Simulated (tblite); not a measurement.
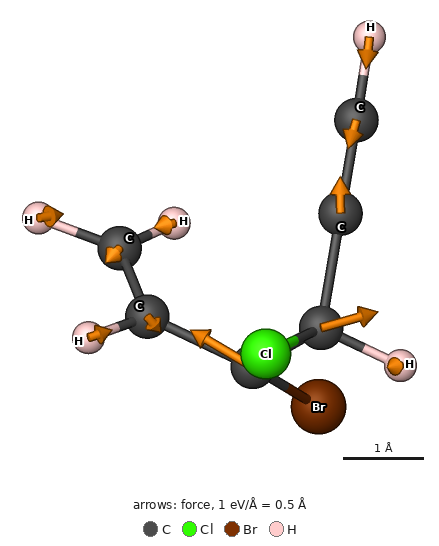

Starting geometry of C$_{6}$H$_{5}$BrCl (multiplicity 2) with the computed forces as orange arrows. The picture is a ball-and-stick view, seen at a tilt.

Computed with GFN2-xTB geometry optimisation, gas phase (tblite). 

Question: Is this structure relaxed? If not, where do the atoms go?

Answer: It isn't relaxed: the largest force vector, on a C atom, is 1.89 eV/Å. The final displacements have little in common with the starting forces (cosine between the two patterns 0.22). The largest moves after the best rigid fit, 1.91 Å, are those of H atoms. Largest moves by element: H 1.91 Å, Br 0.79 Å, C 0.73 Å, Cl 0.47 Å. Near-neighbour distances that change, for instance: C–C 1.478 → 1.395 Å, C–Cl 1.787 → 1.868 Å, C–C 1.474 → 1.440 Å, C–H 1.073 → 1.049 Å. Among the angles between lasting bonds that change: C–C–C 115.9° → 123.1°, Cl–C–H 110.7° → 103.9°, C–C–H 105.0° → 111.0°. Over 108 geometry steps the energy falls by 0.731 eV. Cost: 0.71 s on 1 thread of Arm Neoverse V2, with other jobs on the host.
